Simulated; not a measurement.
# Li3Os: candidate structures, part 2 of 3

2 trial structures of Li3Os are relaxed, then compared.

DFT r2SCAN, scalar-relativistic, plane waves, PAW.

## (5) Quick check of gap, pressure and forces (candidate B)

The input, input.yaml:

```yaml
crystal:
  lattice:
    - [4.6867636185, 0.0, 0.0]
    - [0.0, 4.6867636185, 0.0]
    - [0.0, 0.0, 4.6867636185]
  atoms:
    - { symbol: Li, position: [0.0, 0.5, 0.25] }
    - { symbol: Li, position: [0.0, 0.5, 0.75] }
    - { symbol: Li, position: [0.25, 0.0, 0.5] }
    - { symbol: Li, position: [0.75, 0.0, 0.5] }
    - { symbol: Li, position: [0.5, 0.75, 0.0] }
    - { symbol: Li, position: [0.5, 0.25, 0.0] }
    - { symbol: Os, position: [0.0, 0.0, 0.0] }
    - { symbol: Os, position: [0.5, 0.5, 0.5] }
basis:
  ecutwfc: 500
kpoints:
  mp_grid: { grid: [4, 4, 4] }
hamiltonian:
  xc: r2scan
scf:
  occupations: { method: gaussian, width: 0.1 }
  lower_state_search: "off"
output:
  forces: true
  stress: true
  eigenvalues: true
```

Started as:

```bash
dft run input.yaml --threads 1 --pin off --max-ram 2560MiB --backend cpu --events-out ev --progress --plain --runs-dir out
```

The program printed (excerpt; [...] marks lines left out):

```text
[...]
SCF converged after 7 iterations
Free energy (F): -24020.315908 eV
[...]
E sigma→0 (E₀):  -24020.305949 eV
Entropy (-TS):   -0.019918 eV (-2.490 meV/atom)
Fermi energy:    7.868975 eV
[...]
--- Forces (eV/Å), atoms counted from 1 ---
  atom   1  Li    -0.00000000    -0.00000000     0.00000000
  atom   2  Li    -0.00000000    -0.00000000     0.00000000
  atom   3  Li     0.00000000     0.00000000     0.00000000
[...]
  atom   5  Li    -0.00000000     0.00000000    -0.00000000
  atom   6  Li     0.00000000     0.00000000    -0.00000000
  atom   7  Os     0.00000000     0.00000000     0.00000000
  atom   8  Os     0.00000000     0.00000000     0.00000000
[...]
--- Stress (GPa, compression-positive) ---
        1.865539       0.000000       0.000000
        0.000000       1.865539       0.000000
       -0.000000       0.000000       1.865539
  P = ⅓ Tr σ = 1.8655 GPa (18.655 kbar)
--- Band table (eV; the first three rows and the last of 10) ---
[...]
```

Wall time 4.9 s (1 thread of Intel Xeon Platinum 8488C (Sapphire Rapids), shared host); peak memory 0.59 GiB.

Read-out: pressure 1.9 GPa, largest force 0.00 eV/Å, gap on this mesh none (metal). The gap decides the next run's mesh: 8×8×8 points.

## (6) Full relaxation (candidate B)

input.yaml: that of step 5 with these lines changed.

```diff
@@ -17,3 +17,3 @@
 kpoints:
-  mp_grid: { grid: [4, 4, 4] }
+  mp_grid: { grid: [8, 8, 8] }
 hamiltonian:
@@ -22,3 +22,2 @@
   occupations: { method: gaussian, width: 0.1 }
-  lower_state_search: "off"
 output:
@@ -27 +26,6 @@
   eigenvalues: true
+relax:
+  adjacent_minimum: "off"
+  f_tol: 0.01
+  max_steps: 80
+  cell: { stress_tol: 0.05 }
```

Started as:

```bash
dft run input.yaml --threads 1 --pin off --max-ram 2560MiB --backend cpu --events-out ev --progress --plain --runs-dir out
```

The program printed:

```text
Warning: RAYON_NUM_THREADS=1 ignored (pool sized by the plan → 1); use --threads N
[... 10 set-up lines as earlier in the session ...]
Crystal: 8 atoms, lattice volume = 102.948 Å³
Basis set: ecut = 500 eV, 2601 PW (Γ), exchange–correlation on 144×144×144 points (64 copies of the dense FFT grid, shifted against one another)
Bands: 33, of which v1, the nominal top of the filled ones, is band 25 counted from 1 (24 counted from 0)
[... 1 set-up line as earlier in the session ...]
Space group: Pm-3n (ITA 223), of the structure as read, at distance tolerance 4.7e-5 Å
k-points: 35 of 512
[... 9 set-up lines as earlier in the session ...]
SCF iter   1: F=—  HF=-24020.205180 eV  |F-HF|=—  |Δ(HF+E_count)|=         —  Δρ=1.97e-2  dr2=4.79e-1  dr2_τ=1.29e-1  ethr=1.77e-3  ⟨swp⟩=6.6  Hψ=4512  notcnv=0  defer=10
preconditioner: auto → Kerker (q_TF=auto, 2.419 Å⁻¹)  [metal: Δε(μ)=0.013 eV  Ē_g=4.856 eV  σ=0.100 eV  W_gap=0.07  n_scr=26 (ndim 8)  ℏωp=17.2 eV  f_vac=0.000  D(μ)=5.48/eV (n_scr^D=56)]
SCF iter   2: F=—  HF=-24020.280355 eV  |F-HF|=—  |Δ(HF+E_count)|=   7.52e-2  Δρ=9.87e-3  dr2=3.01e-2  dr2_τ=2.81e-2  ethr=9.58e-4  ⟨swp⟩=2.2  Hψ=1858  notcnv=0  defer=45
SCF iter   3: F=—  HF=-24020.291328 eV  |F-HF|=—  |Δ(HF+E_count)|=   1.10e-2  Δρ=5.46e-3  dr2=1.14e-2  dr2_τ=4.04e-4  ethr=6.03e-5  ⟨swp⟩=1.0  Hψ=1110  notcnv=0  defer=45
SCF iter   4: F=—  HF=-24020.294990 eV  |F-HF|=—  |Δ(HF+E_count)|=   3.66e-3  Δρ=6.29e-4  dr2=2.75e-4  dr2_τ=2.29e-5  ethr=2.28e-5  ⟨swp⟩=2.2  Hψ=1588  notcnv=0  defer=45
SCF iter   5: F=—  HF=-24020.295175 eV  |F-HF|=—  |Δ(HF+E_count)|=   1.85e-4  Δρ=1.64e-4  dr2=5.53e-5  dr2_τ=3.45e-6  ethr=5.49e-7  ⟨swp⟩=2.0  Hψ=1506  notcnv=0  defer=45
SCF iter   6: F=—  HF=-24020.295184 eV  |F-HF|=—  |Δ(HF+E_count)|=   9.12e-6  Δρ=4.98e-5  dr2=4.75e-6  dr2_τ=1.57e-7  ethr=1.11e-7  ⟨swp⟩=2.0  Hψ=1496  notcnv=0  defer=45
SCF iter   7: F=-24020.295185 eV  HF=-24020.295185 eV  |F-HF|=1.75e-8  |Δ(HF+E_count)|=   1.18e-6  Δρ=6.60e-6  dr2=3.86e-8  dr2_τ=2.49e-9  ethr=2.00e-10  ⟨swp⟩=8.2  Hψ=5014  notcnv=0
SCF 1 converged in 7 iterations: F = -24020.295185 eV  dr2 = 3.86e-8
relax step   1: F+E_penalty+E_count = -24020.29518526 eV  Δ(F+E_penalty+E_count) = +0.000e0 eV  max|allowed force component| = 2.602e-17 eV/Å  Δτ_max = 0.0000 Å  P = +1.977 GPa  Ω = 102.948 Å³  (7 SCF iters, dr2 threshold 1.00e-7 eV, accepted)
Crystal: 8 atoms, lattice volume = 106.484 Å³
Basis set: ecut = 500 eV, 2721 PW (Γ), exchange–correlation on 144×144×144 points (64 copies of the dense FFT grid, shifted against one another)
[... 2 set-up lines as earlier in the session ...]
iter 1 solved again at ethr=7.68e-6 eV; its pass at ethr=3.10e-3 eV (dr2=3.84e-3 eV) is discarded
SCF iter   1: F=—  HF=-24020.247575 eV  |F-HF|=—  |Δ(HF+E_count)|=         —  Δρ=1.70e-3  dr2=4.03e-3  dr2_τ=5.43e-2  ethr=7.68e-6  ⟨swp⟩=1.0  Hψ=5347  notcnv=0
preconditioner: auto → Kerker (q_TF=auto, 2.405 Å⁻¹)  [metal: Δε(μ)=0.033 eV  Ē_g=4.673 eV  σ=0.100 eV  W_gap=0.18  n_scr=26 (ndim 8)  ℏωp=16.9 eV  f_vac=0.000  D(μ)=4.36/eV (n_scr^D=32)]
SCF iter   2: F=—  HF=-24020.315856 eV  |F-HF|=—  |Δ(HF+E_count)|=   6.83e-2  Δρ=5.74e-4  dr2=1.37e-4  dr2_τ=4.04e-4  ethr=7.68e-6  ⟨swp⟩=2.0  Hψ=2036  notcnv=0
SCF iter   3: F=—  HF=-24020.316010 eV  |F-HF|=—  |Δ(HF+E_count)|=   1.55e-4  Δρ=3.67e-4  dr2=5.76e-5  dr2_τ=8.20e-6  ethr=2.75e-7  ⟨swp⟩=2.0  Hψ=1546  notcnv=0
SCF iter   4: F=—  HF=-24020.316094 eV  |F-HF|=—  |Δ(HF+E_count)|=   8.40e-5  Δρ=4.27e-5  dr2=8.54e-7  dr2_τ=3.07e-7  ethr=1.15e-7  ⟨swp⟩=2.0  Hψ=1538  notcnv=0
SCF iter   5: F=-24020.316096 eV  HF=-24020.316096 eV  |F-HF|=1.83e-7  |Δ(HF+E_count)|=   1.56e-6  Δρ=1.58e-5  dr2=1.48e-7  dr2_τ=1.05e-8  ethr=1.60e-9  ⟨swp⟩=5.6  Hψ=4534  notcnv=0
SCF 2 converged in 5 iterations: F = -24020.316096 eV  dr2 = 1.48e-7
relax step   2: F+E_penalty+E_count = -24020.31609604 eV  Δ(F+E_penalty+E_count) = -2.091e-2 eV  max|allowed force component| = 3.637e-17 eV/Å  Δτ_max = 0.0000 Å  P = +0.048 GPa  Ω = 106.484 Å³  energy of the carried Pulay correction = -8.473e-4 eV  (5 SCF iters, dr2 threshold 8.00e-7 eV, accepted)
[... 1 set-up line as earlier in the session ...]
iter 1 solved again at ethr=3.52e-8 eV; its pass at ethr=3.10e-3 eV (dr2=1.76e-5 eV) is discarded
SCF iter   1: F=—  HF=-24020.315816 eV  |F-HF|=—  |Δ(HF+E_count)|=         —  Δρ=2.97e-4  dr2=2.54e-6  dr2_τ=7.05e-6  ethr=3.52e-8  ⟨swp⟩=3.0  Hψ=7233  notcnv=0
preconditioner: auto → Kerker (q_TF=auto, 2.405 Å⁻¹)  [metal: Δε(μ)=0.029 eV  Ē_g=4.681 eV  σ=0.100 eV  W_gap=0.16  n_scr=26 (ndim 8)  ℏωp=16.9 eV  f_vac=0.000  D(μ)=4.34/eV (n_scr^D=32)]
SCF iter   2: F=—  HF=-24020.316643 eV  |F-HF|=—  |Δ(HF+E_count)|=   8.27e-4  Δρ=1.51e-4  dr2=8.04e-7  dr2_τ=8.38e-6  ethr=5.08e-9  ⟨swp⟩=2.0  Hψ=1967  notcnv=0
SCF iter   3: F=—  HF=-24020.316962 eV  |F-HF|=—  |Δ(HF+E_count)|=   3.19e-4  Δρ=4.09e-5  dr2=2.72e-7  dr2_τ=6.23e-7  ethr=1.61e-9  ⟨swp⟩=2.0  Hψ=1970  notcnv=0
SCF iter   4: F=—  HF=-24020.316986 eV  |F-HF|=—  |Δ(HF+E_count)|=   2.41e-5  Δρ=4.67e-6  dr2=3.10e-8  dr2_τ=1.57e-9  ethr=5.44e-10  ⟨swp⟩=2.0  Hψ=1929  notcnv=0
SCF iter   5: F=—  HF=-24020.316987 eV  |F-HF|=—  |Δ(HF+E_count)|=   2.92e-8  Δρ=1.25e-6  dr2=1.67e-9  dr2_τ=1.42e-10  ethr=6.20e-11  ⟨swp⟩=2.0  Hψ=1544  notcnv=0
SCF iter   6: F=—  HF=-24020.316987 eV  |F-HF|=—  |Δ(HF+E_count)|=   4.55e-9  Δρ=5.45e-7  dr2=4.61e-10  dr2_τ=3.29e-11  ethr=3.35e-12  ⟨swp⟩=2.0  Hψ=1545  notcnv=0
SCF iter   7: F=-24020.316987 eV  HF=-24020.316987 eV  |F-HF|=2.18e-11  |Δ(HF+E_count)|=  1.24e-10  Δρ=1.32e-7  dr2=2.84e-11  dr2_τ=5.14e-13  ethr=1.00e-12  ⟨swp⟩=3.1  Hψ=3816  notcnv=0
SCF 3 converged in 7 iterations: F = -24020.316987 eV  dr2 = 2.84e-11
relax step   3: F+E_penalty+E_count = -24020.31698651 eV  Δ(F+E_penalty+E_count) = -8.905e-4 eV  max|allowed force component| = 3.280e-17 eV/Å  Δτ_max = 0.0000 Å  P = +0.052 GPa  Ω = 106.484 Å³  stress off target by 5.19e-2 GPa  SCF on the basis re-selected at this cell (its energy is not comparable with the rows above)  (7 SCF iters)
basis re-selected at this cell: Δ(F+E_penalty+E_count) = -8.905e-4 eV, ΔP = +0.003 GPa vs the last step (what re-selecting the basis moved, of the pressure what is left beyond the Pulay correction that the steps carried, after the strain that the cell walked since its last selection, with what the two solves' SCF thresholds leave and, on support functions, any second-order correction that the steps lacked; it is no measure of the basis error at this ecutwfc). This SCF's stress stands 5.19e-2 GPa from its target on what of the cell is left free (relax.cell.stress_tol is 5.00e-2 GPa) and its largest allowed force component is 3.28e-17 eV/Å (relax.f_tol is 1.00e-2 eV/Å): not within both, so this SCF does not close the relaxation
Crystal: 8 atoms, lattice volume = 106.582 Å³
iter 1 solved again at ethr=3.70e-9 eV; its pass at ethr=3.10e-3 eV (dr2=1.85e-6 eV) is discarded
SCF iter   1: F=—  HF=-24020.316932 eV  |F-HF|=—  |Δ(HF+E_count)|=         —  Δρ=4.43e-5  dr2=2.82e-6  dr2_τ=4.02e-5  ethr=3.70e-9  ⟨swp⟩=2.0  Hψ=5143  notcnv=0
preconditioner: auto → Kerker (q_TF=auto, 2.405 Å⁻¹)  [metal: Δε(μ)=0.029 eV  Ē_g=4.678 eV  σ=0.100 eV  W_gap=0.16  n_scr=26 (ndim 8)  ℏωp=16.9 eV  f_vac=0.000  D(μ)=4.35/eV (n_scr^D=32)]
SCF iter   2: F=—  HF=-24020.316980 eV  |F-HF|=—  |Δ(HF+E_count)|=   4.81e-5  Δρ=1.52e-5  dr2=8.64e-8  dr2_τ=2.34e-7  ethr=3.70e-9  ⟨swp⟩=2.0  Hψ=2038  notcnv=0
SCF iter   3: F=—  HF=-24020.316980 eV  |F-HF|=—  |Δ(HF+E_count)|=   1.28e-7  Δρ=9.57e-6  dr2=3.89e-8  dr2_τ=5.33e-9  ethr=1.35e-11  ⟨swp⟩=4.2  Hψ=3561  notcnv=0
SCF iter   4: F=-24020.316980 eV  HF=-24020.316980 eV  |F-HF|=2.98e-10  |Δ(HF+E_count)|=   5.54e-8  Δρ=9.25e-7  dr2=8.26e-10  dr2_τ=1.52e-10  ethr=1.35e-11  ⟨swp⟩=3.0  Hψ=3935  notcnv=0
SCF 4 converged in 4 iterations: F = -24020.316980 eV  dr2 = 8.26e-10
relax step   4: F+E_penalty+E_count = -24020.31698034 eV  Δ(F+E_penalty+E_count) = +6.170e-6 eV  max|allowed force component| = 5.985e-17 eV/Å  Δτ_max = 0.0000 Å  P = +0.003 GPa  Ω = 106.582 Å³  energy of the carried Pulay correction = -2.293e-5 eV  (4 SCF iters, dr2 threshold 6.73e-9 eV, accepted)
iter 1 solved again at ethr=3.78e-8 eV; its pass at ethr=3.10e-3 eV (dr2=1.89e-5 eV) is discarded
SCF iter   1: F=—  HF=-24020.317022 eV  |F-HF|=—  |Δ(HF+E_count)|=         —  Δρ=2.78e-6  dr2=1.75e-9  dr2_τ=1.01e-8  ethr=3.78e-8  ⟨swp⟩=3.0  Hψ=7230  notcnv=0
eigensolver tolerance schedule: the retry pair's looser diagonalisation over-reported the residual by 10768.02 of it (diagonalisation noise at 0.15 of the residual, at the tolerance the schedule requests for it); recorded, not acted on — ethr = c·dr2/N_el stays at c = 1.0e-1
SCF iter   2: F=—  HF=-24020.317014 eV  |F-HF|=—  |Δ(HF+E_count)|=   8.00e-6  Δρ=1.44e-6  dr2=3.51e-10  dr2_τ=4.21e-10  ethr=3.51e-12  ⟨swp⟩=2.3  Hψ=2102  notcnv=0
SCF iter   3: F=—  HF=-24020.317014 eV  |F-HF|=—  |Δ(HF+E_count)|=  6.55e-10  Δρ=5.19e-7  dr2=9.14e-11  dr2_τ=4.28e-11  ethr=1.00e-12  ⟨swp⟩=6.0  Hψ=4398  notcnv=0
SCF iter   4: F=-24020.317014 eV  HF=-24020.317014 eV  |F-HF|=1.82e-11  |Δ(HF+E_count)|=  1.49e-10  Δρ=7.84e-8  dr2=6.64e-12  dr2_τ=2.90e-13  ethr=1.00e-12  ⟨swp⟩=3.9  Hψ=3203  notcnv=0
SCF 5 converged in 4 iterations: F = -24020.317014 eV  dr2 = 6.64e-12
relax step   5: F+E_penalty+E_count = -24020.31701401 eV  Δ(F+E_penalty+E_count) = -3.367e-5 eV  max|allowed force component| = 4.033e-17 eV/Å  Δτ_max = 0.0000 Å  P = +0.003 GPa  Ω = 106.582 Å³  stress off target by 2.73e-3 GPa  SCF on the basis re-selected at this cell (its energy is not comparable with the rows above)  (4 SCF iters)
basis re-selected at this cell: Δ(F+E_penalty+E_count) = -3.367e-5 eV, ΔP = +0.000 GPa vs the last step (what re-selecting the basis moved, of the pressure what is left beyond the Pulay correction that the steps carried, after the strain that the cell walked since its last selection, with what the two solves' SCF thresholds leave and, on support functions, any second-order correction that the steps lacked; it is no measure of the basis error at this ecutwfc). This SCF's stress stands 2.73e-3 GPa from its target on what of the cell is left free (relax.cell.stress_tol is 5.00e-2 GPa) and its largest allowed force component is 4.03e-17 eV/Å (relax.f_tol is 1.00e-2 eV/Å): within both
SCF converged after 4 iterations
Free energy (F): -24020.317014 eV
Harris-Foulkes:  -24020.317014 eV  (|F-HF|=1.82e-11)
Internal energy: -24020.295264 eV  (E = F + TS)
E sigma→0 (E₀):  -24020.306139 eV
Entropy (-TS):   -0.021750 eV (-2.719 meV/atom)
Fermi energy:    7.471848 eV
--- Per-component energies (eV) ---
  E_band       = -1099.440399
  E_kinetic    = 1269.379456
  E_local      = -3934.815173  (includes V_loc(G=0)·N_el)
  E_nonlocal   = -198.989560
  E_hartree    = 1482.854383
  E_xc         = -564.779692
  E_vxc        = -714.226243  (∫ρ·V_xc dr)
  E_paw        = -18209.997959  (= ΣΔE_a)
  E_vpaw       = -530.115325  (= ΣTr[D̂ρ^β])
  E_aug_tail   = -0.000959  (compensation charges beyond the density's cutoff)
  E_vtau       = 43.618618  (kinetic-family band-sum trace: ∫τ·v_τ [+ j·A + Jᵃ·Aᵃ] dr)
  E_ewald      = -3863.175735
  E_core_change = -0.770026  (= ΣΔE_core)
  E_smearing   = -0.021750  (= −TS)
  E_closure    = 0.000000  (closes the sum)
  Σ components = -24020.317014   (vs F -24020.317014, Δ=0.00e0)
--- Forces (eV/Å), atoms counted from 1 ---
  atom   1  Li    -0.00000000    -0.00000000     0.00000000
  atom   2  Li     0.00000000     0.00000000    -0.00000000
  atom   3  Li    -0.00000000    -0.00000000    -0.00000000
  atom   4  Li     0.00000000     0.00000000     0.00000000
  atom   5  Li     0.00000000    -0.00000000    -0.00000000
  atom   6  Li     0.00000000     0.00000000     0.00000000
  atom   7  Os    -0.00000000    -0.00000000    -0.00000000
  atom   8  Os    -0.00000000    -0.00000000     0.00000000
  max |Σ_I F_I| component: 1.16e-18 eV/Å
--- Stress (GPa, compression-positive) ---
        0.002725      -0.000000      -0.000000
       -0.000000       0.002725       0.000000
       -0.000000       0.000000       0.002725
  P = ⅓ Tr σ = 0.0027 GPa (0.027 kbar)
--- Band table (eV; the first three rows and the last of 35) ---
  k-point 0: bands = ["-78.8173", "-78.8171", "-38.7602", "-38.7220", "-38.7220", "-38.6579", "-38.6579", "-38.6579", "-37.6856", "-37.6856", "-37.6856", "-37.6849", "-37.6849", "-37.6849", "2.1812", "5.3886", "5.3886", "6.2636", "6.2636", "6.2636", "6.8592", "6.8592", "7.1860", "7.6201", "7.6201", "7.6201", "8.0048", "8.0048", "8.0048", "13.5480", "13.5480", "14.6346", "14.6346"]
  k-point 1: bands = ["-78.8173", "-78.8171", "-38.7595", "-38.7247", "-38.7200", "-38.6603", "-38.6576", "-38.6576", "-37.6858", "-37.6858", "-37.6850", "-37.6850", "-37.6843", "-37.6836", "2.2729", "5.4186", "5.4406", "6.2442", "6.2442", "6.3104", "6.4529", "6.8510", "6.8700", "7.2760", "7.2760", "7.5631", "8.5109", "8.5109", "8.7321", "12.9816", "13.4723", "14.2609", "14.2609"]
  k-point 2: bands = ["-78.8172", "-78.8171", "-38.7576", "-38.7318", "-38.7137", "-38.6673", "-38.6568", "-38.6568", "-37.6865", "-37.6865", "-37.6852", "-37.6852", "-37.6811", "-37.6806", "2.5459", "5.1504", "5.5841", "5.9171", "6.1804", "6.1804", "6.4455", "6.7795", "6.8905", "6.9757", "6.9757", "7.4034", "9.2937", "9.2937", "9.5509", "11.9712", "13.3923", "13.3923", "13.4684"]
  k-point 34: bands = ["-78.8171", "-78.8171", "-38.7029", "-38.7029", "-38.7029", "-38.7029", "-38.7029", "-38.7029", "-37.6783", "-37.6783", "-37.6783", "-37.6783", "-37.6783", "-37.6783", "5.0293", "5.0293", "5.9440", "5.9440", "5.9440", "5.9440", "5.9440", "5.9440", "6.9377", "6.9377", "6.9377", "6.9377", "9.6565", "9.6565", "9.6565", "9.6565", "9.6565", "9.6565", "19.1546"]
--- Relaxed structure (3 steps of the walk, 3 accepted, 2 SCFs on fresh bases) ---
  F+E_penalty+E_count = -24020.31701401 eV   max|allowed force component| = 4.033e-17 eV/Å   (the final SCF, on the basis selected at the relaxed cell)
  cell:  # Å, volume = 106.5820 Å³
    - [4.7412691551856945, -3.851859888774472e-34, 9.629649721936178e-34]
    - [-3.851859888774472e-34, 4.7412691551856945, 0.0]
    - [8.345696425678021e-34, 0.0, 4.7412691551856945]
  atoms:
    - { symbol: Li, position: [-2.5238328159294175e-35, 0.5, 0.25] }
    - { symbol: Li, position: [-1.8389501331384468e-35, 0.5, 0.7500000000000001] }
    - { symbol: Li, position: [0.25, 1.4639367344656977e-34, 0.5] }
    - { symbol: Li, position: [0.7500000000000001, 9.84518856512019e-35, 0.5] }
    - { symbol: Li, position: [0.5, 0.7500000000000001, -1.2841550302330678e-36] }
    - { symbol: Li, position: [0.5, 0.25, 5.564671797676613e-36] }
    - { symbol: Os, position: [2.797384590598858e-35, -1.712206706977426e-36, 5.564671797676628e-36] }
    - { symbol: Os, position: [0.5, 0.5, 0.5] }
```

It took 63 s on 1 thread of Intel Xeon Platinum 8488C (Sapphire Rapids), shared host; peak memory 0.66 GiB.

Relaxation path:

| step | E - E(step 1) (eV/cell) | largest force component (eV/Å) | pressure (GPa) | volume (Å³) |
| --- | --- | --- | --- | --- |
| 1 | 0.0000 | 0.0000 | 1.98 | 102.95 |
| 2 | -0.0209 | 0.0000 | 0.05 | 106.48 |
| 3 | -0.0218 | 0.0000 | 0.05 | 106.48 |
| 4 | -0.0218 | 0.0000 | 0.00 | 106.58 |
| 5 | -0.0218 | 0.0000 | 0.00 | 106.58 |

Step 1 is the start. Steps 3, 5 each repeat the geometry before them on a plane-wave basis chosen anew, so the energy can jump there without any move.

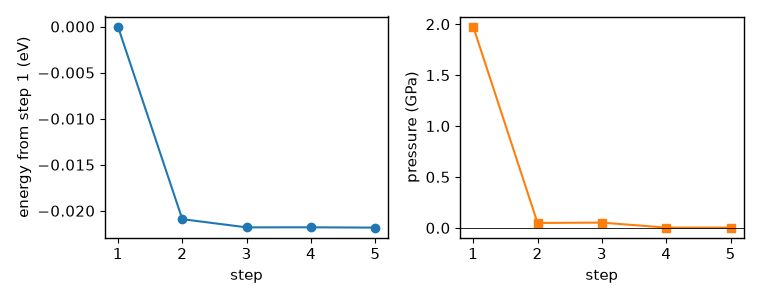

Energy and pressure along the relaxation.

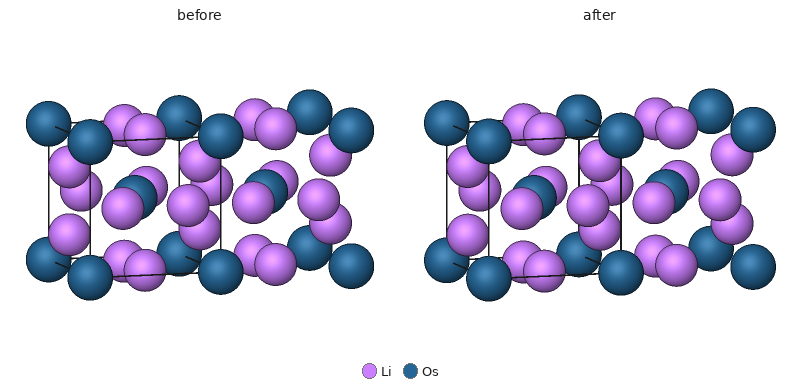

Before and after, at one scale. The change is too small to see at this scale.

|  | before | after | change |
| --- | --- | --- | --- |
| a (Å) | 4.687 | 4.741 | +1.2 % |
| b (Å) | 4.687 | 4.741 | +1.2 % |
| c (Å) | 4.687 | 4.741 | +1.2 % |
| volume (Å³/atom) | 12.87 | 13.32 | +3.5 % |
| shortest distance (Å) | 2.343 | 2.371 | +1.2 % |
| space group (0.01 Å) | Pm-3n | Pm-3n | same |

Forces and stress were held to the start's 48 operations: a distortion of lower symmetry was not tested.

## (7) A run with other settings

input.yaml: that of step 6 with these lines changed.

```diff
@@ -2,5 +2,5 @@
   lattice:
-    - [4.6867636185, 0.0, 0.0]
-    - [0.0, 4.6867636185, 0.0]
-    - [0.0, 0.0, 4.6867636185]
+    - [4.7412691552, 0.0, 0.0]
+    - [0.0, 4.7412691552, 0.0]
+    - [0.0, 0.0, 4.7412691552]
   atoms:
@@ -14,2 +14,3 @@
     - { symbol: Os, position: [0.5, 0.5, 0.5] }
+  symmetry: { detect: false }
 basis:
@@ -24,8 +25,3 @@
   forces: true
+  eigenvalues: true
   stress: true
-  eigenvalues: true
-relax:
-  adjacent_minimum: "off"
-  f_tol: 0.01
-  max_steps: 80
-  cell: { stress_tol: 0.05 }
```

Started as:

```bash
dft run input.yaml --threads 1 --pin off --max-ram 2560MiB --backend cpu --events-out ev --progress --plain --runs-dir out
```

The program printed:

```text
Warning: RAYON_NUM_THREADS=1 ignored (pool sized by the plan → 1); use --threads N
[... 10 set-up lines as earlier in the session ...]
Crystal: 8 atoms, lattice volume = 106.582 Å³
Basis set: ecut = 500 eV, 2721 PW (Γ), exchange–correlation on 144×144×144 points (64 copies of the dense FFT grid, shifted against one another)
Bands: 33, of which v1, the nominal top of the filled ones, is band 25 counted from 1 (24 counted from 0)
Symmetry: 1 space group operations
k-points: 260 of 512 (time reversal used)
[... 9 set-up lines as earlier in the session ...]
SCF iter   1: F=—  HF=-24020.242135 eV  |F-HF|=—  |Δ(HF+E_count)|=         —  Δρ=2.01e-2  dr2=5.35e-1  dr2_τ=1.30e-1  ethr=1.77e-3  ⟨swp⟩=6.4  Hψ=33012  notcnv=0  defer=64
preconditioner: auto → Kerker (q_TF=auto, 2.405 Å⁻¹)  [metal: Δε(μ)=0.020 eV  Ē_g=4.724 eV  σ=0.100 eV  W_gap=0.11  n_scr=26 (ndim 8)  ℏωp=16.9 eV  f_vac=0.000  D(μ)=5.75/eV (n_scr^D=56)]
SCF iter   2: F=—  HF=-24020.301437 eV  |F-HF|=—  |Δ(HF+E_count)|=   5.93e-2  Δρ=1.01e-2  dr2=3.29e-2  dr2_τ=3.30e-2  ethr=1.07e-3  ⟨swp⟩=2.2  Hψ=13625  notcnv=0  defer=312
SCF iter   3: F=—  HF=-24020.312905 eV  |F-HF|=—  |Δ(HF+E_count)|=   1.15e-2  Δρ=5.62e-3  dr2=1.27e-2  dr2_τ=5.02e-4  ethr=6.59e-5  ⟨swp⟩=1.0  Hψ=8268  notcnv=0  defer=312
SCF iter   4: F=—  HF=-24020.316789 eV  |F-HF|=—  |Δ(HF+E_count)|=   3.88e-3  Δρ=6.47e-4  dr2=3.01e-4  dr2_τ=2.39e-5  ethr=2.53e-5  ⟨swp⟩=2.0  Hψ=11612  notcnv=0  defer=312
SCF iter   5: F=—  HF=-24020.316992 eV  |F-HF|=—  |Δ(HF+E_count)|=   2.03e-4  Δρ=1.83e-4  dr2=7.75e-5  dr2_τ=5.02e-6  ethr=6.02e-7  ⟨swp⟩=2.0  Hψ=11114  notcnv=0  defer=312
SCF iter   6: F=—  HF=-24020.317023 eV  |F-HF|=—  |Δ(HF+E_count)|=   3.05e-5  Δρ=2.65e-4  dr2=2.16e-4  dr2_τ=1.87e-5  ethr=1.55e-7  ⟨swp⟩=2.0  Hψ=11110  notcnv=0  defer=312  recentre
Error: SIGTERM received: cancelled by the caller after 6 completed SCF iterations
```

Run time: 64 s. Hardware: 1 thread of Intel Xeon Platinum 8488C (Sapphire Rapids), shared host.

(Continued in part 3 of 3.)
